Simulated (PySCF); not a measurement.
# C2H4FGeN: geometry relaxation

The run: geometry relaxation of C2H4FGeN. Method and program: PBE0-D3(BJ)/def2-SVP geometry optimisation, gas phase (PySCF 2.14.0).

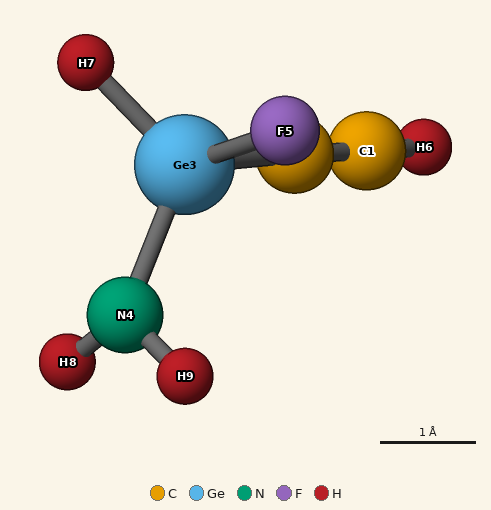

*The structure as given in the input (ball-and-stick view, seen at an oblique angle; atoms are numbered from 1 in the order of the input). Sticks mark near contacts.*

**Input**
```
{"job": {"xc": "PBE0", "basis": "def2-SVP", "d3": "d3bj", "grid": 1, "shake": 0.01, "kind": "geom"}, "charge": 0, "multiplicity": 1}
C      2.425980     0.414350    -0.584170
C      1.319280     0.311490    -0.078290
Ge    -0.434690     0.087880     0.683340
N     -1.748160    -0.304480    -0.411910
F     -0.287320    -1.370290     1.628520
H      3.356600     0.556050    -1.021050
H     -0.774690     1.168970     1.659170
H     -2.013220     0.355750    -1.137380
H     -1.785980    -1.236870    -0.771950
```

The first line tells a small driver script what to run in PySCF; the rest is the geometry in Å.

Machine: 1 CPU thread, shared host.

Command:
```bash
OMP_NUM_THREADS=1 python <driver script> task.json out
```

**Output**
```
step   0  E = -2309.23898701  max force = 0.039645
step   1  E = -2309.24246913  max force = 0.018315
step   2  E = -2309.24327231  max force = 0.003642
step   3  E = -2309.24341426  max force = 0.002310
step   4  E = -2309.24351995  max force = 0.002322
step   5  E = -2309.24363239  max force = 0.002781
step   6  E = -2309.24375597  max force = 0.002380
step   7  E = -2309.24390150  max force = 0.003164
step   8  E = -2309.24412588  max force = 0.003881
step   9  E = -2309.24447942  max force = 0.004120
step  10  E = -2309.24492578  max force = 0.003411
step  11  E = -2309.24544314  max force = 0.002724
step  12  E = -2309.24567599  max force = 0.002378
step  13  E = -2309.24578379  max force = 0.001308
step  14  E = -2309.24581444  max force = 0.001019
step  15  E = -2309.24584272  max force = 0.000974
step  16  E = -2309.24588731  max force = 0.001360
step  17  E = -2309.24632005  max force = 0.004124
step  18  E = -2309.20068960  max force = 0.059601
step  19  E = -2309.24164511  max force = 0.015919
step  20  E = -2309.24623802  max force = 0.008050
step  21  E = -2309.24709234  max force = 0.004178
step  22  E = -2309.24761996  max force = 0.001701
step  23  E = -2309.24772822  max force = 0.001729
step  24  E = -2309.24774870  max force = 0.002183
step  25  E = -2309.24782627  max force = 0.000559
step  26  E = -2309.24783221  max force = 0.000299
optimisation converged
```

**Trajectory as extended XYZ (Å, eV, eV/Å), 23 of the 27 frames kept, from step=0 to step=26**
```
9
Properties=species:S:1:pos:R:3:forces:R:3 step=0 energy=-62837.59349
C     2.4260    0.4143   -0.5842   -2.0386  -0.0764   0.8924
C     1.3193    0.3115   -0.0783    0.0841  -0.0379  -0.1379
Ge   -0.4347    0.0879    0.6833    1.5296  -0.5022   0.7689
N    -1.7482   -0.3045   -0.4119   -1.1458   0.5344  -0.9133
F    -0.2873   -1.3703    1.6285    0.0264   0.0149  -0.0546
H     3.3566    0.5561   -1.0211    1.5589   0.1409  -0.6932
H    -0.7747    1.1690    1.6592   -0.1038   0.6300   0.2530
H    -2.0132    0.3558   -1.1374    0.0083  -0.0067   0.1010
H    -1.7860   -1.2369   -0.7720    0.0809  -0.6970  -0.2162
9
Properties=species:S:1:pos:R:3:forces:R:3 step=1 energy=-62837.68824
C     2.3054    0.5515   -0.6533    0.9418  -0.0182  -0.3814
C     1.2897    0.2465   -0.0685   -0.5705  -0.0156   0.3260
Ge   -0.3981   -0.0059    0.7748   -0.4395   0.2713  -0.5293
N    -1.7568   -0.3476   -0.4130    0.3288  -0.0567   0.7049
F    -0.2674   -1.4450    1.7257   -0.0186  -0.1141   0.0867
H     3.2536    0.7434   -1.1443   -0.3408   0.0348   0.1084
H    -0.7273    1.1936    1.6843    0.0363  -0.2059  -0.0882
H    -1.8965    0.3364   -1.1458    0.0193   0.0669  -0.1337
H    -1.7440   -1.2897   -0.7932    0.0432   0.0375  -0.0934
9
Properties=species:S:1:pos:R:3:forces:R:3 step=2 energy=-62837.71010
C     2.3179    0.5405   -0.6513   -0.0257  -0.1873   0.0982
C     1.2875    0.2509   -0.0699    0.0693   0.1519  -0.0582
Ge   -0.4076    0.0053    0.7614   -0.0501   0.0143  -0.1313
N    -1.7602   -0.3490   -0.3972    0.0235   0.0055   0.1833
F    -0.2768   -1.4372    1.7155    0.0037  -0.0433   0.0346
H     3.2534    0.7410   -1.1445   -0.0332   0.0529  -0.0180
H    -0.7366    1.1804    1.6804    0.0018   0.0117   0.0101
H    -1.8986    0.3351   -1.1345   -0.0125  -0.0046  -0.0420
H    -1.7204   -1.2838   -0.7932    0.0231  -0.0010  -0.0767
9
Properties=species:S:1:pos:R:3:forces:R:3 step=4 energy=-62837.71683
C     2.3302    0.5165   -0.6389   -0.0328  -0.0370   0.0150
C     1.2848    0.2680   -0.0681   -0.0138   0.0500  -0.0210
Ge   -0.4142    0.0161    0.7525    0.0801  -0.0626   0.1187
N    -1.7700   -0.3591   -0.3872   -0.0558  -0.0355  -0.1194
F    -0.2627   -1.4271    1.7101    0.0002   0.0364  -0.0192
H     3.2584    0.7248   -1.1401    0.0339   0.0016  -0.0079
H    -0.7519    1.1832    1.6787   -0.0066   0.0243  -0.0151
H    -1.9361    0.3336   -1.1134   -0.0177   0.0157   0.0463
H    -1.6800   -1.2727   -0.8268    0.0125   0.0071   0.0026
9
Properties=species:S:1:pos:R:3:forces:R:3 step=5 energy=-62837.71990
C     2.3361    0.5010   -0.6317   -0.0009   0.0533  -0.0404
C     1.2800    0.2865   -0.0680   -0.0367  -0.0243   0.0048
Ge   -0.4170    0.0207    0.7512    0.0356  -0.0377   0.1066
N    -1.7738   -0.3728   -0.3845   -0.0026  -0.0537  -0.1430
F    -0.2417   -1.4183    1.7109   -0.0016   0.0395  -0.0153
H     3.2656    0.7033   -1.1340    0.0271  -0.0298   0.0126
H    -0.7721    1.1879    1.6719   -0.0043   0.0105  -0.0190
H    -1.9755    0.3369   -1.0855   -0.0178   0.0263   0.0692
H    -1.6431   -1.2620   -0.8636    0.0011   0.0159   0.0245
9
Properties=species:S:1:pos:R:3:forces:R:3 step=6 energy=-62837.72326
C     2.3402    0.4862   -0.6259    0.0258   0.1224  -0.0750
C     1.2727    0.3119   -0.0706   -0.0374  -0.0967   0.0268
Ge   -0.4193    0.0249    0.7509   -0.0374   0.0079   0.0366
N    -1.7728   -0.3948   -0.3839    0.0706  -0.0521  -0.0980
F    -0.2091   -1.4047    1.7159   -0.0026   0.0247   0.0041
H     3.2761    0.6709   -1.1244    0.0097  -0.0486   0.0261
H    -0.8027    1.1929    1.6600    0.0021  -0.0055  -0.0154
H    -2.0327    0.3401   -1.0380   -0.0210   0.0245   0.0697
H    -1.5938   -1.2441   -0.9172   -0.0097   0.0233   0.0249
9
Properties=species:S:1:pos:R:3:forces:R:3 step=7 energy=-62837.72722
C     2.3430    0.4725   -0.6226    0.0387   0.1612  -0.0797
C     1.2636    0.3446   -0.0776   -0.0179  -0.1627   0.0402
Ge   -0.4203    0.0290    0.7496   -0.1111   0.0602  -0.0663
N    -1.7635   -0.4289   -0.3859    0.1457  -0.0302  -0.0129
F    -0.1608   -1.3815    1.7279   -0.0057  -0.0013   0.0358
H     3.2908    0.6253   -1.1105   -0.0145  -0.0480   0.0279
H    -0.8454    1.1972    1.6398    0.0100  -0.0168  -0.0043
H    -2.1201    0.3337   -0.9568   -0.0271   0.0109   0.0497
H    -1.5288   -1.2087   -0.9971   -0.0181   0.0267   0.0096
9
Properties=species:S:1:pos:R:3:forces:R:3 step=8 energy=-62837.73332
C     2.3445    0.4657   -0.6233    0.0247   0.1506  -0.0476
C     1.2567    0.3727   -0.0870    0.0204  -0.1996   0.0391
Ge   -0.4187    0.0316    0.7464   -0.1454   0.0960  -0.1534
N    -1.7423   -0.4669   -0.3937    0.1795   0.0108   0.0666
F    -0.1119   -1.3509    1.7490   -0.0055  -0.0259   0.0658
H     3.3050    0.5823   -1.0966   -0.0344  -0.0252   0.0159
H    -0.8894    1.1993    1.6136    0.0161  -0.0207   0.0107
H    -2.2216    0.3031   -0.8519   -0.0361  -0.0082   0.0166
H    -1.4638   -1.1538   -1.0898   -0.0192   0.0221  -0.0136
9
Properties=species:S:1:pos:R:3:forces:R:3 step=9 energy=-62837.74294
C     2.3469    0.4675   -0.6277   -0.0231   0.0821   0.0238
C     1.2544    0.3910   -0.0972    0.0762  -0.1955   0.0146
Ge   -0.4140    0.0327    0.7400   -0.1275   0.1173  -0.2119
N    -1.7020   -0.5061   -0.4148    0.1626   0.0520   0.1552
F    -0.0667   -1.3079    1.7859   -0.0069  -0.0468   0.0757
H     3.3200    0.5460   -1.0821   -0.0417   0.0222  -0.0134
H    -0.9359    1.1985    1.5787    0.0217  -0.0155   0.0313
H    -2.3473    0.2202   -0.7070   -0.0505  -0.0302  -0.0316
H    -1.3969   -1.0587   -1.2090   -0.0108   0.0143  -0.0436
9
Properties=species:S:1:pos:R:3:forces:R:3 step=11 energy=-62837.76917
C     2.3457    0.4987   -0.6543   -0.0467  -0.1401   0.1230
C     1.2738    0.3304   -0.1043    0.0544   0.0405  -0.0613
Ge   -0.4000    0.0319    0.7314    0.0722   0.0228   0.0135
N    -1.6124   -0.5131   -0.4700   -0.0381   0.0481   0.0812
F    -0.0863   -1.2494    1.8693   -0.0220  -0.0305   0.0015
H     3.3165    0.5932   -1.1071   -0.0035   0.0939  -0.0603
H    -0.9341    1.2004    1.5566    0.0259   0.0294   0.0145
H    -2.5198   -0.0668   -0.4737   -0.0655  -0.0413  -0.0554
H    -1.3249   -0.8422   -1.3812    0.0232  -0.0229  -0.0567
9
Properties=species:S:1:pos:R:3:forces:R:3 step=12 energy=-62837.77550
C     2.3436    0.5006   -0.6596   -0.0051  -0.1223   0.0771
C     1.2830    0.2970   -0.1008   -0.0069   0.0892  -0.0530
Ge   -0.3953    0.0315    0.7348    0.0722  -0.0508   0.0848
N    -1.5984   -0.4996   -0.4784   -0.0785   0.0491  -0.0170
F    -0.1182   -1.2501    1.8855   -0.0155   0.0003  -0.0263
H     3.3007    0.6365   -1.1305    0.0025   0.0624  -0.0394
H    -0.9015    1.2091    1.5654    0.0178   0.0288  -0.0062
H    -2.5429   -0.1383   -0.4501   -0.0106  -0.0362  -0.0158
H    -1.3124   -0.8035   -1.3996    0.0242  -0.0205  -0.0042
9
Properties=species:S:1:pos:R:3:forces:R:3 step=13 energy=-62837.77844
C     2.3443    0.4949   -0.6602    0.0142  -0.0412   0.0181
C     1.2856    0.2878   -0.1001   -0.0348   0.0589  -0.0363
Ge   -0.3921    0.0310    0.7386    0.0247  -0.0598   0.0673
N    -1.5942   -0.4920   -0.4801   -0.0423   0.0447  -0.0651
F    -0.1304   -1.2553    1.8882   -0.0104   0.0139  -0.0201
H     3.2895    0.6614   -1.1461    0.0027   0.0140  -0.0092
H    -0.8809    1.2166    1.5695    0.0133   0.0093   0.0006
H    -2.5574   -0.1858   -0.4355    0.0159  -0.0191   0.0151
H    -1.3058   -0.7754   -1.4077    0.0167  -0.0207   0.0296
9
Properties=species:S:1:pos:R:3:forces:R:3 step=14 energy=-62837.77927
C     2.3416    0.4932   -0.6639    0.0214  -0.0008  -0.0097
C     1.2838    0.2859   -0.1024   -0.0285   0.0260  -0.0137
Ge   -0.3906    0.0294    0.7432   -0.0124  -0.0393   0.0226
N    -1.5948   -0.4867   -0.4778    0.0012   0.0524  -0.0417
F    -0.1380   -1.2625    1.8872    0.0074   0.0073  -0.0023
H     3.2809    0.6732   -1.1571   -0.0005  -0.0081   0.0043
H    -0.8643    1.2203    1.5762    0.0000  -0.0081  -0.0042
H    -2.5587   -0.1833   -0.4400    0.0069  -0.0138   0.0216
H    -1.3014   -0.7864   -1.3986    0.0045  -0.0157   0.0230
9
Properties=species:S:1:pos:R:3:forces:R:3 step=15 energy=-62837.78004
C     2.3363    0.4944   -0.6743    0.0234   0.0491  -0.0369
C     1.2771    0.2958   -0.1126   -0.0206  -0.0041   0.0011
Ge   -0.3876    0.0305    0.7478   -0.0210   0.0051  -0.0113
N    -1.5866   -0.4754   -0.4808    0.0373   0.0501  -0.0242
F    -0.1298   -1.2641    1.8870    0.0031  -0.0091   0.0124
H     3.2710    0.6822   -1.1738   -0.0009  -0.0309   0.0164
H    -0.8534    1.2194    1.5886    0.0004  -0.0213   0.0148
H    -2.5727   -0.2719   -0.3994   -0.0264  -0.0002   0.0236
H    -1.2956   -0.7276   -1.4156    0.0050  -0.0387   0.0042
9
Properties=species:S:1:pos:R:3:forces:R:3 step=17 energy=-62837.79303
C     2.2723    0.5657   -0.7951   -0.0579  -0.0406   0.0261
C     1.2245    0.3637   -0.2115    0.1342  -0.0413   0.1217
Ge   -0.3646    0.0442    0.7715    0.1368   0.0756  -0.0167
N    -1.5953   -0.3630   -0.4530   -0.1286   0.2121  -0.0335
F    -0.0752   -1.3060    1.8386    0.0829  -0.0712   0.0111
H     3.2044    0.7295   -1.3073   -0.0157   0.0274  -0.0228
H    -0.7302    1.1812    1.7228   -0.0891   0.0109  -0.0531
H    -2.5760   -0.4935   -0.2575   -0.0914  -0.0608   0.0753
H    -1.3014   -0.7387   -1.3418    0.0289  -0.1119  -0.1079
9
Properties=species:S:1:pos:R:3:forces:R:3 step=18 energy=-62836.55136
C     2.0885    0.7245   -1.0252   -0.1352  -0.2239   0.1004
C     1.0534    0.5066   -0.4214    0.6004  -0.1362   0.4113
Ge   -0.3850    0.0593    0.7398    1.8489   1.6712   1.5646
N    -1.7222   -0.0463   -0.4278   -0.6369  -1.5835   0.0124
F    -0.0804   -1.4464    1.5794   -0.0683  -0.1403  -0.4024
H     3.0230    0.8453   -1.5428   -0.0272   0.1560  -0.1175
H    -0.5140    1.0254    1.9088   -0.0998   0.1748   0.0083
H    -2.1765   -0.8522   -0.0253   -2.8544   0.1703   1.4876
H    -1.2284   -0.8331   -0.8189    1.3726  -0.0884  -3.0648
9
Properties=species:S:1:pos:R:3:forces:R:3 step=19 energy=-62837.66582
C     2.1760    0.6683   -0.9445   -0.1346  -0.1753   0.1017
C     1.1376    0.4619   -0.3435    0.3651  -0.0856   0.2743
Ge   -0.3527    0.0608    0.7649    0.8111   0.4988   0.5355
N    -1.6572   -0.1805   -0.4230   -0.7044  -0.5424  -0.3151
F    -0.0288   -1.3797    1.7028    0.0688  -0.1060  -0.1548
H     3.1102    0.7936   -1.4618   -0.0207   0.1181  -0.0861
H    -0.5825    1.1032    1.8518   -0.1404   0.1164  -0.0677
H    -2.4460   -0.7084   -0.0796   -0.6743   0.1902   0.5307
H    -1.2980   -0.8360   -1.1003    0.4294  -0.0141  -0.8186
9
Properties=species:S:1:pos:R:3:forces:R:3 step=20 energy=-62837.79080
C     2.2278    0.6254   -0.8796   -0.1156  -0.1315   0.0852
C     1.1845    0.4241   -0.2864    0.2388  -0.0711   0.1946
Ge   -0.3506    0.0554    0.7681    0.3892   0.1913   0.1749
N    -1.6274   -0.2693   -0.4332   -0.4139   0.0249  -0.2061
F    -0.0280   -1.3430    1.7659    0.0982  -0.0798  -0.0540
H     3.1636    0.7592   -1.3923   -0.0156   0.0899  -0.0638
H    -0.6521    1.1415    1.7946   -0.1274   0.0696  -0.0723
H    -2.5392   -0.5945   -0.1463   -0.2043   0.0039   0.2261
H    -1.3200   -0.8157   -1.2242    0.1507  -0.0972  -0.2846
9
Properties=species:S:1:pos:R:3:forces:R:3 step=21 energy=-62837.81404
C     2.2549    0.6221   -0.8621   -0.1313  -0.1388   0.1007
C     1.2064    0.4332   -0.2743    0.1395  -0.0587   0.1265
Ge   -0.3460    0.0626    0.7530    0.1519   0.0263   0.0013
N    -1.6432   -0.2906   -0.4354   -0.2148   0.0308  -0.0770
F     0.0054   -1.3298    1.7527    0.0616  -0.0166  -0.0569
H     3.1959    0.7400   -1.3682    0.0069   0.1009  -0.0691
H    -0.6915    1.1488    1.7656   -0.0877   0.0600  -0.0544
H    -2.5628   -0.5775   -0.1149    0.0728   0.0112   0.0409
H    -1.3605   -0.8256   -1.2496    0.0012  -0.0152  -0.0120
9
Properties=species:S:1:pos:R:3:forces:R:3 step=22 energy=-62837.82840
C     2.2708    0.6165   -0.8516   -0.0351  -0.0836   0.0150
C     1.2324    0.4046   -0.2558    0.0704   0.0009   0.0605
Ge   -0.3381    0.0608    0.7426   -0.0502  -0.0569  -0.0418
N    -1.6523   -0.2885   -0.4417    0.0009   0.0521   0.0116
F     0.0029   -1.3330    1.7446    0.0292   0.0115  -0.0258
H     3.1964    0.7731   -1.3769   -0.0052   0.0553  -0.0232
H    -0.7041    1.1646    1.7311   -0.0391   0.0171  -0.0357
H    -2.5632   -0.5605   -0.0823    0.0875  -0.0083  -0.0405
H    -1.3861   -0.8544   -1.2433   -0.0584   0.0119   0.0799
9
Properties=species:S:1:pos:R:3:forces:R:3 step=24 energy=-62837.83191
C     2.2870    0.6005   -0.8368    0.0274   0.0405  -0.0739
C     1.2682    0.3513   -0.2236   -0.0206   0.0320   0.0182
Ge   -0.3304    0.0465    0.7383   -0.0743  -0.0054  -0.0582
N    -1.6453   -0.2817   -0.4540    0.1123   0.0866   0.0446
F    -0.0241   -1.3424    1.7541    0.0058  -0.0104   0.0366
H     3.1786    0.8341   -1.3934    0.0025  -0.0404   0.0346
H    -0.7120    1.1849    1.6830    0.0070  -0.0326   0.0094
H    -2.5584   -0.5117   -0.0777   -0.0461  -0.0280  -0.0059
H    -1.4051   -0.8983   -1.2231   -0.0139  -0.0423  -0.0054
9
Properties=species:S:1:pos:R:3:forces:R:3 step=25 energy=-62837.83402
C     2.2842    0.6110   -0.8458   -0.0154  -0.0169  -0.0137
C     1.2573    0.3791   -0.2383    0.0194   0.0125   0.0171
Ge   -0.3318    0.0520    0.7342   -0.0260  -0.0054  -0.0257
N    -1.6494   -0.2803   -0.4521    0.0287   0.0253   0.0182
F    -0.0032   -1.3407    1.7398    0.0075   0.0001   0.0072
H     3.1920    0.8106   -1.3881    0.0005   0.0038   0.0051
H    -0.7157    1.1728    1.6972   -0.0057  -0.0039  -0.0021
H    -2.5626   -0.5074   -0.0707    0.0041  -0.0095  -0.0133
H    -1.4123   -0.9139   -1.2095   -0.0131  -0.0061   0.0071
9
Properties=species:S:1:pos:R:3:forces:R:3 step=26 energy=-62837.83418
C     2.2848    0.6106   -0.8450   -0.0085  -0.0123  -0.0120
C     1.2586    0.3800   -0.2361    0.0098   0.0092   0.0154
Ge   -0.3320    0.0520    0.7337   -0.0118  -0.0026  -0.0140
N    -1.6478   -0.2794   -0.4542    0.0131   0.0104   0.0094
F    -0.0021   -1.3402    1.7396    0.0034   0.0013   0.0041
H     3.1925    0.8102   -1.3875    0.0015   0.0030   0.0033
H    -0.7201    1.1718    1.6959   -0.0034  -0.0006   0.0001
H    -2.5621   -0.5021   -0.0728    0.0016  -0.0052  -0.0087
H    -1.4132   -0.9196   -1.2069   -0.0056  -0.0032   0.0024
```

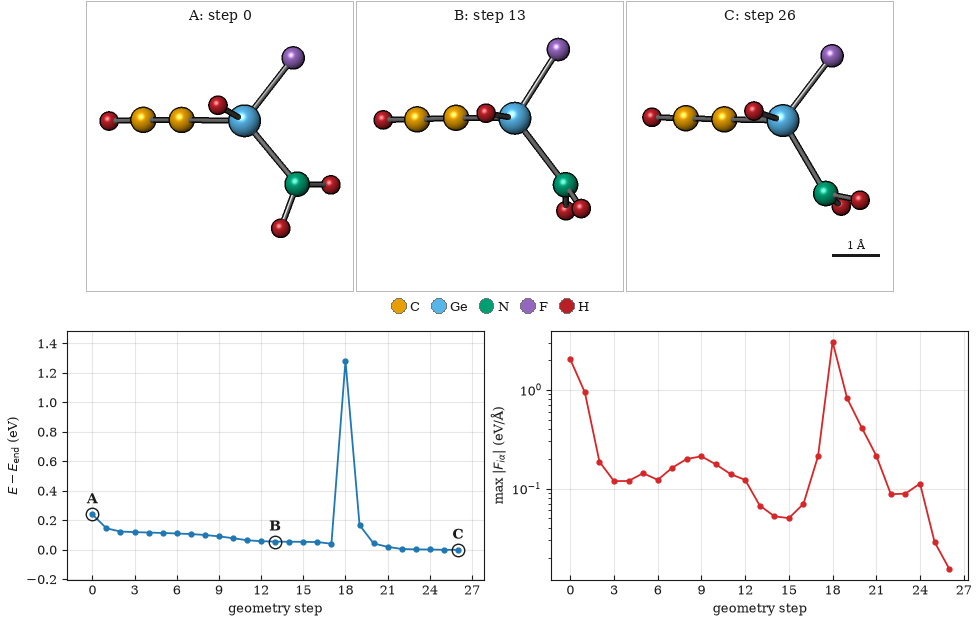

*Frames of the relaxation (ball-and-stick view, seen at a tilt) above the curves, on which the letters mark them (steps are counted from 0).*

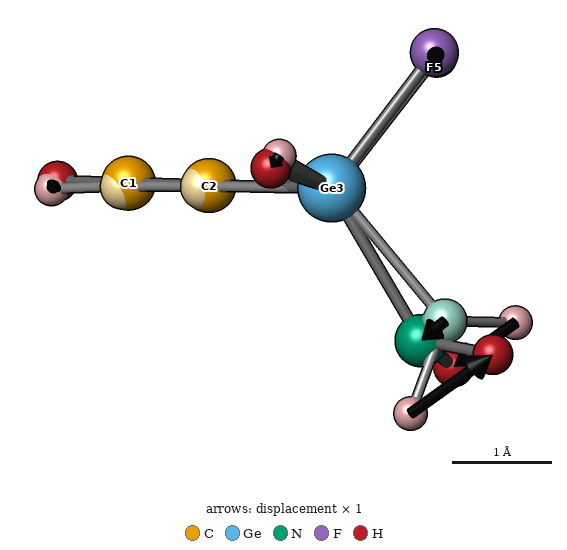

*Start (faint) and end (solid) with the displacements as black arrows, at true length (ball-and-stick view, seen at a tilt). The two geometries are laid on each other by the best rigid fit.*

The energy falls by 0.241 eV in 26 geometry steps. The largest force component goes from 2 to 0.015 eV/Å. The largest move after the best rigid fit is that of H8, 1.11 Å. Largest moves by element: H 1.11 Å, N 0.33 Å, F 0.17 Å, C 0.07 Å, Ge 0.03 Å. Among the contacts that change: Ge3–N4 1.755 → 1.803 Å, C1–H6 1.038 → 1.076 Å, C2–Ge3 1.925 → 1.892 Å, Ge3–H7 1.496 → 1.527 Å. Among the angles that change: C2–Ge3–N4 117.5° → 107.9°, N4–Ge3–F5 102.4° → 111.7°, Ge3–N4–H8 119.7° → 116.7°. (Atoms are counted from 1 in the order of the input.)

**Key numbers**

```csv
quantity,value
outcome,converged
total energy,−2309.247832 hartree
dipole moment,1.82 D
point group,C1
wall time,2 min
peak memory,0.45 GiB
```

Hardware: one thread of Arm Neoverse V2. The machine was shared with other jobs.
